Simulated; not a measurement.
# GeH₂F (quartet): trial inputs and their diagnosis

2 inputs are run for GeH₂F (quartet) as typed; the log has to tell whether the result can be used and what must change.

Method: the settings change from run to run; program: unnamed code, Gaussian basis.

30 further runs of the same task are left out: 16 for a known fault of the program, 5 that didn't finish, 9 set aside as unsound or not needed.

## (1) The geometry

The geometry is a PBE0/def2-TZVP stationary point (not a proven minimum) of the parent state, kept for this charge and spin. No spin-orbit coupling is included. The filled d shell of Ge may be among the frozen orbitals whatever the setting's name suggests; the logs give the count.

4 atoms, charge 0, spin multiplicity 4.

Atoms are counted from 1 here; the program's logs count them from 0.

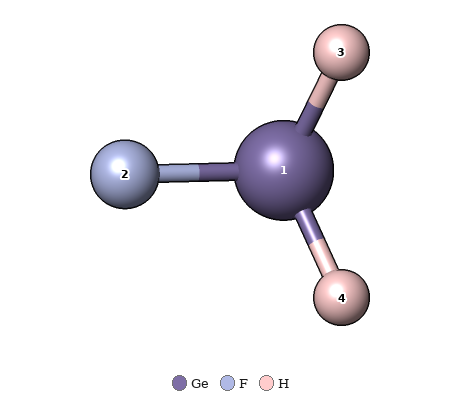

The geometry (germanium purple, fluorine light blue, hydrogen pink); atoms are numbered from 1 in the order of the file.

As a file:

```
Ge   -0.03406    0.00000    0.34387
F     0.05714    0.00000   -1.39903
H     0.68899   -1.29415    0.79415
H     0.68899    1.29415    0.79415
```

## (2) Input 1

in.yaml

```yaml
crystal:
  periodic: [false, false, false]
  atoms:
    - {symbol: Ge, position_ang: [-0.034065, 0.000000, 0.343866]}
    - {symbol: F, position_ang: [0.057140, -0.000001, -1.399029]}
    - {symbol: H, position_ang: [0.688990, -1.294147, 0.794154]}
    - {symbol: H, position_ang: [0.688989, 1.294148, 0.794153]}
basis:
  gaussian: {orbitals: cc-pVDZ}
magnetization: {spin_polarized: false, initial_magnetization: 3}
correlation: {method: mp2, electrons: valence}
scf: {max_iter: 3}
```

On the command line:

```
$ dft run in.yaml --threads 1 --pin off --events-out ev --progress --plain --max-ram 2393MiB
```

Standard output:

```text
Error: invalid value for `basis.gaussian`: such a run doesn't read scf.max_iter; remove what it names
```

Wall time 0.03 s (1 thread of Arm Neoverse V2, shared host).

Diagnosis: The run was refused. The input holds a key that the program doesn't read here. To mend it, remove it or spell it as the reference does.

## (3) Input 2

in.yaml

```yaml
crystal:
  periodic: [false, false, false]
  atoms:
    - {symbol: Ge, position_ang: [-0.034065, 0.000000, 0.343866]}
    - {symbol: F, position_ang: [0.057140, -0.000001, -1.399029]}
    - {symbol: H, position_ang: [0.688990, -1.294147, 0.794154]}
    - {symbol: H, position_ang: [0.688989, 1.294148, 0.794153]}
basis:
  gaussian: {orbitals: cc-pVDZ}
magnetization: {spin_polarized: false, initial_magnetization: 3}
correlation: {method: fic_mrcisd_q, electrons: valence, active_space: {window: {electrons: 5, orbitals: 5}, places: [1, 2]}}
scf: {lower_state_search: off}
```

Launched as before.

Standard output:

```text
Error: invalid value for `correlation.active_space`: name one of window, places and ras
```

It took 0.03 s on 1 thread of Arm Neoverse V2, shared host.

What is wrong: The run was refused. The active space is defined twice. Cure: keep one definition.

## (4) Summary

| input | level | ended | cause | time |
| --- | --- | --- | --- | --- |
| 1 | MP2 on ROHF/cc-pVDZ | refused | the input holds a key that the program doesn't read here | 0.03 s |
| 2 | MRCISD+Q(5,5)/cc-pVDZ | refused | the active space is defined twice | 0.03 s |

2 refused.
